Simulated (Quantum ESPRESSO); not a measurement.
# Infrared lines of LaP

LaP (space group F4̄3m, No. 216), with a = 6.628 Å. The modes were computed with PBE in Quantum ESPRESSO (a plane-wave cutoff of 612 eV and 6 × 6 × 6 k-points), at the computed lattice constants. Each line is drawn with a width of 6 cm⁻¹, chosen for the plot; the lines are those of transverse modes, and the longitudinal ones of polar modes lie higher.

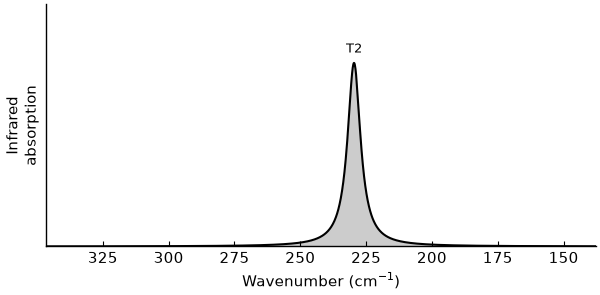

With two atoms in the primitive cell there are 3 optical modes. The two transverse ones lie at 229.6 cm⁻¹; the longitudinal one is lifted by its electric field.

This is a hypothetical crystal: its structure was drawn up for calculations, not measured.

Wall times in the study that this comes from, which may hold more runs than are used here (PBE, LaP, 2 atoms, k-mesh 6×6×6, cutoff 45 Ry), on shared hosts:

| program | run | hardware | wall time |
| --- | --- | --- | --- |
| Quantum ESPRESSO's pw.x | SCF | 4 MPI ranks of Arm Neoverse V2 | 28 s |
| Quantum ESPRESSO's ph.x | phonons by linear response | 4 MPI ranks of Arm Neoverse V2 | 2.7 min |
| Quantum ESPRESSO's dynmat.x | zone-centre modes, IR and Raman | 1 thread of Arm Neoverse V2 | 0.45 s |

Each time is that of one step. Some steps read the files of earlier runs, which need not all be listed here.

[This study's Quantum ESPRESSO runs used version 7.5.]
